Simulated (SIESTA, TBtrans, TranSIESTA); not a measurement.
# Green-function transport: 5 layers of Rh in Cu(100), on the host's in-plane sites (relaxed at zero bias, lead layers held), part 2 of 4

Which level of theory is enough for the transmission of 5 layers of Rh in Cu(100), on the host's in-plane sites (relaxed at zero bias, lead layers held)? The current runs along the third cell vector; the first and last atoms are layers of the leads.

SIESTA 5.4.2, TranSIESTA 5.4.2 and TBtrans 5.4.2; PBE, numerical atomic orbitals (DZP), PseudoDojo norm-conserving files converted to PSML; other levels are named step by step (the session's first sound run).

So far. Step 2 (Relaxation with the leads held): The path lists 11 of the run's 12 geometries; the energy of the last one is missing from the table. From the first geometry to the last the energy changes by -0.224 eV. Step 3 (The electrode): SIESTA lists orbital radii in bohr. The longest on the lead's atoms, 6.29 bohr, is 3.33 Å, so two such orbitals overlap up to 6.66 Å; the nearest atoms of layers two apart are 9.28 Å apart.

In doubt: a PseudoDojo file used here is known to give poor structures and forces, which bears on pressures, cells, forces and phonons.

## Step 4: The junction at zero bias

This step: PBE, numerical atomic orbitals (DZP), PseudoDojo norm-conserving files converted to PSML; open system by non-equilibrium Green functions (TranSIESTA 5.4.2).

System of this step: 5 layers of Rh in Cu(100), on the host's in-plane sites as built, then relaxed. The cell holds 18 atoms: 13 Cu and 5 Rh. Cell: a = 2.574 Å, b = 2.574 Å, c = 34.261 Å, α = 90.0°, β = 90.0°, γ = 90.0°. Regions: left electrode layer, 4 atoms (4 Cu); scattering region, 10 atoms (5 Cu and 5 Rh); right electrode layer, 4 atoms (4 Cu). The structure's axis is c.

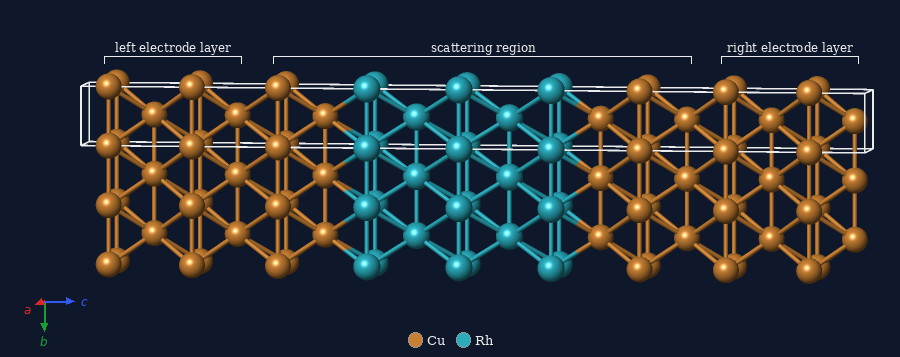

The cell of this step (copper orange, rhodium blue). 1×3×1 cells are drawn. Some periodic images of atoms are drawn too.

Now the junction itself. A periodic cycle gives a start, then the density is found from Green functions with open boundaries, summed on a complex contour that starts below the deepest valence shell.

DEV.fdf

```
SystemLabel DEV
NumberOfAtoms 18
NumberOfSpecies 2
%block ChemicalSpeciesLabel
  1 29 Cu
  2 45 Rh
%endblock ChemicalSpeciesLabel
LatticeConstant 1.0 Ang
%block LatticeVectors
  2.573869 0.000000 0.000000
  0.000000 2.573869 0.000000
  0.000000 0.000000 34.260676
%endblock LatticeVectors
AtomicCoordinatesFormat Ang
%block AtomicCoordinatesAndAtomicSpecies
  0.000000 0.000000 0.910000 1
  1.286934 1.286934 2.730000 1
  0.000000 0.000000 4.550000 1
  1.286934 1.286934 6.370000 1
  0.000000 0.000001 8.310881 1
  1.286933 1.286933 10.200871 1
  -0.000004 -0.000003 12.195090 2
  1.286931 1.286931 14.191396 2
  -0.000004 -0.000004 16.220987 2
  1.286931 1.286931 18.249435 2
  0.000012 0.000012 20.247268 2
  1.286934 1.286934 22.238144 1
  -0.000000 -0.000000 24.114815 1
  1.286934 1.286935 26.013101 1
  0.000000 0.000000 27.890676 1
  1.286934 1.286934 29.710676 1
  0.000000 0.000000 31.530676 1
  1.286934 1.286934 33.350676 1
%endblock AtomicCoordinatesAndAtomicSpecies
XC.Functional GGA
XC.Authors PBE
PAO.BasisSize DZP
PAO.EnergyShift 0.01 Ry
PAO.SplitNorm 0.15
Mesh.Cutoff 300 Ry
ElectronicTemperature 300 K
Spin non-polarized
MaxSCFIterations 200
SCF.MustConverge true
SCF.DM.Tolerance 0.002
SCF.H.Tolerance 0.03 eV
TS.SCF.DM.Tolerance 0.0001
TS.SCF.H.Tolerance 2.205e-04 Ry
SCF.Mixer.Method Pulay
SCF.Mixer.Weight 0.05
SCF.Mixer.History 10
WriteMullikenPop 1
%block kgrid.MonkhorstPack
  10 0 0 0.0
  0 10 0 0.0
  0 0 2 0.0
%endblock kgrid.MonkhorstPack
%block TS.Elecs
  Left
  Right
%endblock TS.Elecs
%block TS.Elec.Left
  HS ELEC.TSHS
  DM-init bulk
  chemical-potential Left
  semi-inf-direction -A3
  electrode-position 1
  bulk true
  Eta 0.0001 eV
  Out-of-core true
  tbt.Out-of-core false
%endblock TS.Elec.Left
%block TS.Elec.Right
  HS ELEC.TSHS
  DM-init bulk
  chemical-potential Right
  semi-inf-direction +A3
  electrode-position end -1
  bulk true
  Eta 0.0001 eV
  Out-of-core true
  tbt.Out-of-core false
%endblock TS.Elec.Right
%block TS.ChemPots
  Left
  Right
%endblock TS.ChemPots
%block TS.ChemPot.Left
  mu V/2
  contour.eq
    begin
      C-Left
      T-Left
    end
%endblock TS.ChemPot.Left
%block TS.Contour.C-Left
  part circle
  from -130.0 eV + V/2 to -10 kT + V/2
  points 40
  method g-legendre
%endblock TS.Contour.C-Left
%block TS.Contour.T-Left
  part tail
  from prev to inf
  points 10
  method g-fermi
%endblock TS.Contour.T-Left
%block TS.ChemPot.Right
  mu -V/2
  contour.eq
    begin
      C-Right
      T-Right
    end
%endblock TS.ChemPot.Right
%block TS.Contour.C-Right
  part circle
  from -130.0 eV - V/2 to -10 kT - V/2
  points 40
  method g-legendre
%endblock TS.Contour.C-Right
%block TS.Contour.T-Right
  part tail
  from prev to inf
  points 10
  method g-fermi
%endblock TS.Contour.T-Right
TS.Elecs.Neglect.Principal true
TS.Contours.Eq.Pole 2.5 eV
%block TS.Contours.nEq
  neq
%endblock TS.Contours.nEq
%block TS.Contour.nEq.neq
  part line
  from -|V|/2 - 5 kT to |V|/2 + 5 kT
  delta 0.02 eV
  method mid-rule
%endblock TS.Contour.nEq.neq
Diag.ParallelOverK true
SaveElectrostaticPotential true
DM.UseSaveDM true
SolutionMethod transiesta
TS.Voltage 0 eV
TS.SCF.dQ.Converge false
TS.Contours.nEq.Eta 0.005 eV
```

On the command line:

```console
$ OMP_NUM_THREADS=1 mpirun -n 4 siesta DEV.fdf > dzp.scf0.out
```

The log of the run:

```text
[set-up: chosen lines alone; mixer, timer, moment and ruler lines and repeats of a warning are left out throughout]
                           *  WELCOME TO SIESTA  *
reinit: Reading from file DEV.fdf
reinit: System Label: DEV
Semicore shell(s) with  8 electrons included in the valence for Cu
Semicore shell(s) with  8 electrons included in the valence for Rh
# WARNING: This information might be incomplete!
siesta: System type = bulk
initatomlists: Number of atoms, orbitals, and projectors:     18   342   324
redata: Spin configuration                          = none
redata: Mesh Cutoff                                 =   300.0000 Ry
redata: Max. number of SCF Iter                     =      200
Total number of electrons:   332.000000
siesta: k-grid: Number of k-points = 116
Electrode: Left has very few k-points in the semi-infinite direction, at least 20 is recommended.
ts: Voltage                                         =    0.0000 Volts
ts: Electronic temperature                          =  300.000000 K
ts: Solution method                                 =    BTD
ts:           >> Electrodes <<
ts: >> Left
ts:   Semi-infinite direction for electrode         = negative wrt. E3
ts:   Chemical shift                                =    0.000000 eV
ts:   Electronic temperature                        =  300.000000 K
ts:   Bulk H, S in electrode region                 =    T
ts: >> Right
ts:   Semi-infinite direction for electrode         = positive wrt. E3
ts:   Chemical shift                                =    0.000000 eV
ts:   Electronic temperature                        =  300.000000 K
ts:   Bulk H, S in electrode region                 =    T
ts:            >> Residual contour <<
ts:    Number of poles                              =   16
ts:          >> Equilibrium contour <<
 Left principal cell is perfect!
 Right principal cell is perfect!
Attempting to read DM, EDM from TSDE file... Failed...
Attempting to read DM from file... Failed...
transiesta: Initialization run using siesta
InitMesh: MESH = 30 x 30 x 360 = 324000
InitMesh: Mesh cutoff (required, used) =   300.000   305.151 Ry
[...]
iscf     Eharris(eV)        E_KS(eV)     FreeEng(eV)     dDmax    Ef(eV) dHmax(eV)
   scf:    1   -62513.740608   -76205.159334   -76205.267140  2.962299  3.144132**********
   scf:    2   686361.548304   149225.303949   149225.296867 78.004122 37.654489**********
   scf:    3  -146371.551003   -57114.984944   -57115.010929 76.979001  7.765655**********
   scf:    4   -89342.268816   -80604.146250   -80604.174882  2.847915  4.381761900.128737
   scf:    5   -81645.894876   -81373.068581   -81373.104492  0.345841  3.805863714.565724
   scf:    6   -74464.478811   -81078.545137   -81078.625775  0.724756  1.355529748.819316
   scf:    7   -79297.732528   -80369.826903   -80369.902535  0.233294  0.994573945.331720
   scf:    8   -81477.842443   -81078.028681   -81078.093844  0.309745  0.272836821.876407
   scf:    9   -76617.230033   -81806.457884   -81806.482951  0.891348  1.788604671.049133
   scf:   10   -64133.374444   -78165.263253   -78165.322580  0.826250 -0.825497**********
   scf:   11   -81240.561763   -82879.441409   -82879.466280  0.792766 -0.944707217.291549
   scf:   12   -81876.833694   -82746.452635   -82746.481989  0.241537 -2.317964308.613729
[... 58 further cycles ...]
ts-scf:   37   134691.387456   134691.841503   134691.841503  0.023673 -1.992608 16.648996
ts-q:         D        E1        C1        E2        C2         dQ
ts-q:     0.023    75.651    -0.035    75.651    -0.036 -0.180E+03
ts-scf:   38   134691.795660   134691.869686   134691.869686  0.000791 -1.992608 15.000472
ts-q:     0.023    75.651    -0.035    75.651    -0.036 -0.180E+03
ts-scf:   39   134691.865221   134691.879150   134691.879150  0.000294 -1.992608 15.528228
ts-q:     0.023    75.651    -0.035    75.651    -0.036 -0.180E+03
ts-scf:   40   134691.950329   134691.812052   134691.812052  0.002792 -1.992608  6.408603
ts-q:     0.023    75.651    -0.035    75.651    -0.036 -0.180E+03
ts-scf:   41   134691.809122   134691.814220   134691.814220  0.000075 -1.992608  6.060316
ts-q:     0.023    75.651    -0.035    75.651    -0.036 -0.180E+03
ts-scf:   42   134691.775575   134691.859811   134691.859811  0.001576 -1.992608  0.440720
ts-q:     0.023    75.651    -0.035    75.651    -0.036 -0.180E+03
ts-scf:   43   134691.859808   134691.859984   134691.859984  0.000011 -1.992608  0.423349
ts-q:     0.023    75.651    -0.035    75.651    -0.036 -0.180E+03
ts-scf:   44   134691.857521   134691.864478   134691.864478  0.000235 -1.992608  0.042881
ts-q:     0.023    75.651    -0.035    75.651    -0.036 -0.180E+03
ts-scf:   45   134691.864462   134691.864486   134691.864486  0.000001 -1.992608  0.040645
ts-q:     0.023    75.651    -0.035    75.651    -0.036 -0.180E+03
ts-scf:   46   134691.864492   134691.864471   134691.864471  0.000011 -1.992608  0.019797
ts-q:     0.023    75.651    -0.035    75.651    -0.036 -0.180E+03
ts-scf:   47   134691.864755   134691.864370   134691.864370  0.000004 -1.992608  0.003174
ts-q:     0.023    75.651    -0.035    75.651    -0.036 -0.180E+03
ts-scf:   48   134691.864371   134691.864371   134691.864371  0.000000 -1.992608  0.002998
SCF Convergence by DM+H criterion
max |DM_out - DM_in|         :     0.0000000576
max |H_out - H_in|      (eV) :     0.0029981079
     Q(TS) - Q(dev)          :  -180.3964428778
SCF cycle converged after 48 iterations
[...]
siesta: E_KS(eV) =           146344.4431
[...]
transiesta: Charge distribution, target =    332.00000
Total charge                  [Q]  :    151.60356
Device                        [D]  :      0.02321
Left                          [E1] :    75.65103
Left                 / device [C1] :    -0.03502
Right                         [E2] :    75.65103
Right                / device [C2] :    -0.03567
Other                         [O]  :      0.34897
Excess charge                [dQ]  : -1.80396E+02
[...]
siesta: Final energy (eV):
siesta:  Band Struct. = -195956.667971
siesta:       Kinetic =   18917.318646
siesta:       Hartree =-1210210.531169
siesta:         Edftu =       0.000000
siesta:       Eso     =       0.000000
siesta:    Ext. field =       0.000000
siesta:         Exch. =   -6184.962316
siesta:         Corr. =    -302.888304
siesta:     Bulk bias =       0.000000
siesta:   Exch.-corr. =   -6487.850619
siesta:  Ion-electron = 1384022.787853
siesta:       Ion-ion =  -39897.281641
siesta:       Ekinion =       0.000000
siesta: D3 dispersion =       0.000000
siesta:         Total =  146344.443070
ts:         E-dN  =       0.000000
ts:     Band Stru =     117.355699
ts:       Kinetic =       1.005573
ts:      Ion-elec = 1391286.522228
ts:         Total =  134691.864371
siesta:         Fermi =      -1.992608
siesta: Atomic forces (eV/Ang):
siesta:      1    0.000100    0.000100  -36.465160
siesta:      2   -0.000420   -0.000420 -117.780169
siesta:      3    0.001110    0.001143  -35.132138
siesta:      4   -0.000624   -0.000512 -260.797706
siesta:      5   -0.000402   -0.000774************
siesta:      6   -0.000012    0.000323************
siesta:      7    0.000407    0.000152-7846.074916
siesta:      8   -0.000095    0.000025-4827.780060
siesta:      9    0.000109    0.000109-1889.212427
siesta:     10    0.001795    0.001796 1051.184938
siesta:     11   -0.003531   -0.003532 4066.808357
siesta:     12    0.001795    0.001803 8472.686522
siesta:     13   -0.000207   -0.00000413092.488295
siesta:     14    0.000116   -0.00013317466.583942
siesta:     15    0.000829    0.000855  273.030832
siesta:     16   -0.001192   -0.001159   23.726603
siesta:     17    0.000488    0.000488  130.380055
siesta:     18   -0.000133   -0.000133   47.741238
siesta: ----------------------------------------
siesta:    Tot    0.000132    0.000126    0.072565
[...]
WARNING: BASIS_ENTHALPY and BASIS_HARRIS_ENTHALPY files are deprecated. They will be removed in future releases.
[...]
Mulliken Atomic Populations:
Atom #   charge [q] valence [e]  Species
     1    -0.000001   19.000001  Cu
     2    -0.000131   19.000131  Cu
     3    -0.020209   19.020209  Cu
     4     0.212335   18.787665  Cu
     5    19.005502   -0.005502  Cu
     6    19.000708   -0.000708  Cu
     7    17.000047   -0.000047  Rh
     8    17.000004   -0.000004  Rh
     9    17.000001   -0.000001  Rh
    10    17.000000   -0.000000  Rh
    11    17.000001   -0.000001  Rh
    12    19.000084   -0.000084  Cu
    13    19.000685   -0.000685  Cu
    14    19.005099   -0.005099  Cu
    15     0.214067   18.785933  Cu
    16    -0.021680   19.021680  Cu
    17    -0.000070   19.000070  Cu
    18     0.000001   18.999999  Cu
--------------------
 Total   180.396443
[...]
Job completed
Job completed
```

It took 10 min on 4 MPI ranks of Arm Neoverse V1, shared host; peak memory 0.99 GiB.

The run finished; it serves as a test, and its numbers are not taken as the result.

The cycle met its tolerances with 180 electrons missing, so this case is not a sound solution and its transmission is not used. The charge balance is the check that shows it.

## Step 5: The junction at zero bias, case periodic cell

This step: PBE, numerical atomic orbitals (DZP), PseudoDojo norm-conserving files converted to PSML; periodic run of the junction (SIESTA 5.4.2).

Changed here: periodic cell. A periodic run needs no contour and no self-energies in its cycle; at zero bias it agrees with the open one where the leads screen well.

Edit DEV.fdf of step 4 so:

```diff
@@ -44,6 +44,4 @@
 SCF.MustConverge true
-SCF.DM.Tolerance 0.002
-SCF.H.Tolerance 0.03 eV
-TS.SCF.DM.Tolerance 0.0001
-TS.SCF.H.Tolerance 2.205e-04 Ry
+SCF.DM.Tolerance 0.0001
+SCF.H.Tolerance 0.001 eV
 SCF.Mixer.Method Pulay
@@ -141,5 +139,3 @@
 DM.UseSaveDM true
-SolutionMethod transiesta
-TS.Voltage 0 eV
-TS.SCF.dQ.Converge false
-TS.Contours.nEq.Eta 0.005 eV
+SolutionMethod diagon
+TS.HS.Save true
```

On the command line:

```console
$ OMP_NUM_THREADS=1 mpirun -n 4 siesta DEV.fdf > periodic.scf0.out
```

The log of the run:

```text
[...]
initatomlists: Number of atoms, orbitals, and projectors:     18   342   324
siesta: k-grid: Number of k-points = 116
Attempting to read DM from file... Failed...
InitMesh: MESH = 30 x 30 x 360 = 324000
[...]
iscf     Eharris(eV)        E_KS(eV)     FreeEng(eV)     dDmax    Ef(eV) dHmax(eV)
[...]
scf:   31   -83010.818335   -83010.818334   -83010.842768  0.000059 -1.741527  0.001527
   scf:   32   -83010.818334   -83010.818334   -83010.842768  0.000049 -1.741544  0.002770
   scf:   33   -83010.818335   -83010.818335   -83010.842768  0.000056 -1.741569  0.001952
   scf:   34   -83010.818337   -83010.818336   -83010.842769  0.000074 -1.741484  0.000779
[...]
SCF Convergence by DM+H criterion
max |DM_out - DM_in|         :     0.0000743437
max |H_out - H_in|      (eV) :     0.0007791228
SCF cycle converged after 34 iterations
siesta:         Total =  -83010.818336
siesta:         Fermi =      -1.741484
Job completed
```

It took 3.2 min on 4 MPI ranks; peak memory 0.99 GiB.

Counted from each run's Fermi level, the end layer's on-site energies lie 0.046 eV from those of the bulk electrode, a small step on average.

[end of part 2 of 4]

[Logs are printed without paths, hosts, clocks, repeated set-up lines and the standing remarks that a program may print on its own settings, such as how far it seeks lower states.]

[Hosts, paths, dates, database ids (printed as entryN), source tags and the programs' standing remarks are cut or masked in the printed files.]

[The hand estimate by Mott's formula is printed only where it lies within 25 % of the full integral.]
